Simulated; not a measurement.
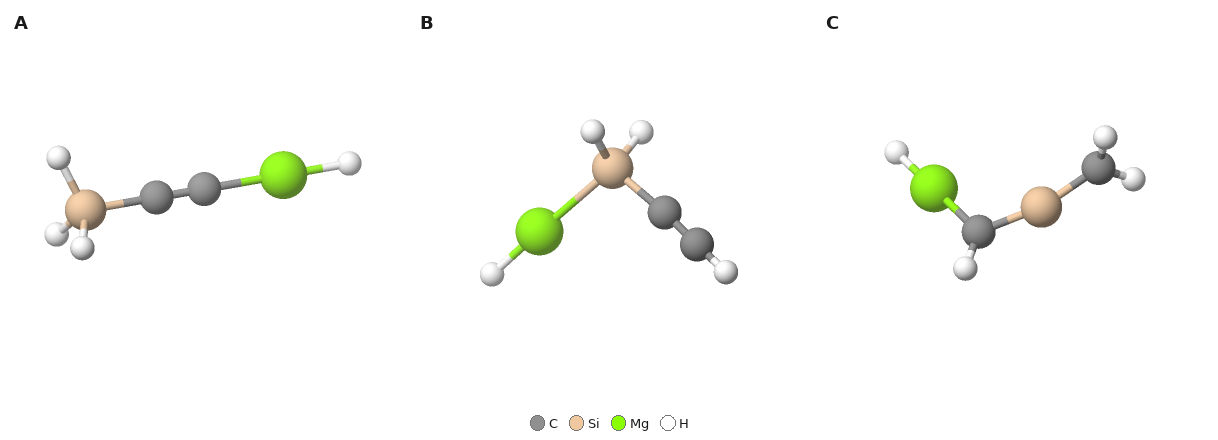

3 stationary structures of one formula. Geometries: PBE0-D4/def2-TZVP. Electronic energies: PBE0-D4/def2-TZVPP, without zero-point energy. No frequency run is at hand to confirm each as a minimum. Each is one conformer, not always the lowest.

Which is lowest in energy, and by how much?

A is lowest; B lies 8.8 kcal/mol above it (Cs), C lies 33.6 kcal/mol above it (Cs).

Time and hardware: 3 timed runs behind this (PBE0-D4/def2-TZVPP; inputs of 8 atoms) took 4.4 to 4.9 s of wall time each, on 2 threads of Intel Xeon Platinum 8175M. The hosts were shared with other jobs. The program was a development build.
